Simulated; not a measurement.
Input file:

```
crystal:
  periodic: [false, false, false]
  atoms:
    - {symbol: B, position_ang: [0.000000, 0.000000, -0.688946]}
    - {symbol: B, position_ang: [0.000000, 0.000000, 1.947438]}
    - {symbol: O, position_ang: [0.000000, 0.000000, -1.892960]}
    - {symbol: O, position_ang: [0.000000, 0.000000, 0.634469]}
basis:
  gaussian:
    orbitals: def2-TZVPD
total_charge: 0
hamiltonian:
  xc: pbe0
output: {forces: true, orbitals: {seedname: orbitals}}
```

Run with:

```sh
dft run input.yaml --threads 1 --pin off --max-ram 2610MiB --events-out events.jsonl --progress --plain --runs-dir runs
```

Geometry: PBE0-D3(BJ)/pcseg-1.

These are results of an electronic-structure code, isolated molecule in a Gaussian basis; Kohn-Sham density functional theory, functional PBE0, not measurements.

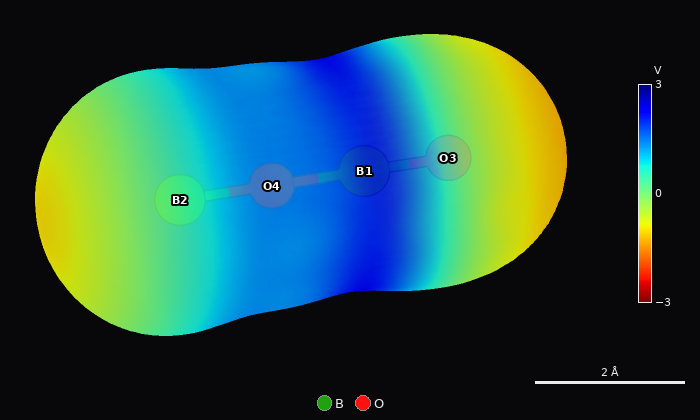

B2O2 (SMILES [B]OB=O). The electrostatic potential painted on the density surface at 0.002 e/bohr³, seen at a tilt; red is negative and blue positive.

Which sites attract a positive test charge, and which a negative one?

A positive charge is drawn to the negative regions and a negative charge to the positive ones. The most negative region (about −1.4 V) lies over O3, the most positive (about +2.2 V) over B1. O3 is a likely acceptor of a hydrogen bond.

Run time: the run behind this (4 atoms in its input) took 10 s of wall time on one thread of AMD EPYC (Zen 3). The host was shared with other jobs. The program was a development build.
